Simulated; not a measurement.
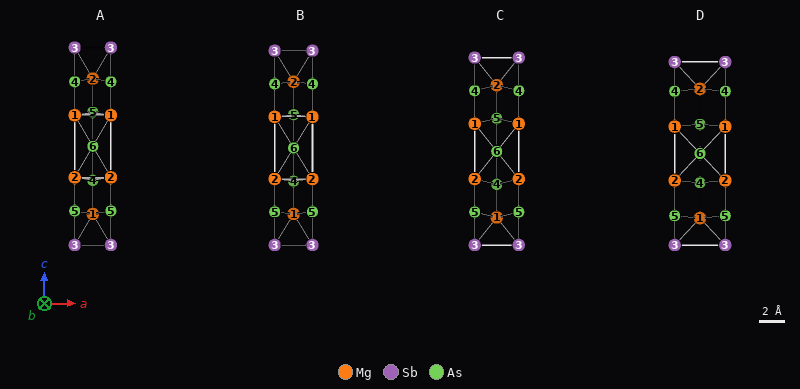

4 geometries from one relaxation of crystalline Mg2SbAs3 (built on the Sr2PdO3-71 type type), in shuffled order. The picture is a ball-and-stick view of the conventional cell (2 times the calculation's cell), seen along the b axis. Lengths and directions refer to the drawn axes.

Level of theory: DFT, PBEsol, plane waves, PAW. (plane-wave cutoff 420 eV; k-point mesh 8 × 8 × 8; occupations fermi dirac; smearing width 0.03 eV; no spin polarisation; cell and atoms relaxed; force threshold 0.01 eV/Å; at most 120 steps)

> Put them in the order of the run, from the start to the converged end.

D, C, B, A. They are steps 0, 3, 6, 14, at +631 meV per atom, +202 meV per atom, +32.9 meV per atom relative to the last. The energy falls by 631 meV per atom in 12 accepted moves (14 points after the start). The largest force component goes from 3.2 to 0.003 eV/Å. The pressure goes from 8.76 to 0.02 GPa. At 2 points the geometry stayed and the basis and grid were re-selected for the new cell (energy shift of 2.2 meV per atom at most each time). The largest moves relative to the cell, 0.20 Å, are those of As4 and As5. As4 goes along −c. Largest moves by element: As 0.20 Å, Mg 0.16 Å. Sb stays in place. The drawn cell changes as follows: a 4.111 → 2.941 Å (−28.5 %), b 4.652 → 5.388 Å (+15.8 %), c 14.877 → 16.048 Å (+7.9 %); the volume changes by −10.6 %. Some distances before and after: Sb3–Sb3 4.111 → 2.941 Å, Mg1–Mg1 4.111 → 2.941 Å, As4–As4 4.111 → 2.941 Å, As4–As6 3.330 → 3.867 Å. Bond angles that change, for instance: Mg1–As6–Mg2 93.6° → 119.5°, Mg1–As6–Mg1 86.4° → 60.5°, Mg1–As5–Mg1 82.7° → 57.1°. The space group stays Immm (No. 71). The run took 4.2 min on 2 threads of AMD EPYC 7R13 Processor (Zen 3), with other jobs on the host, peak memory 0.83 GiB.
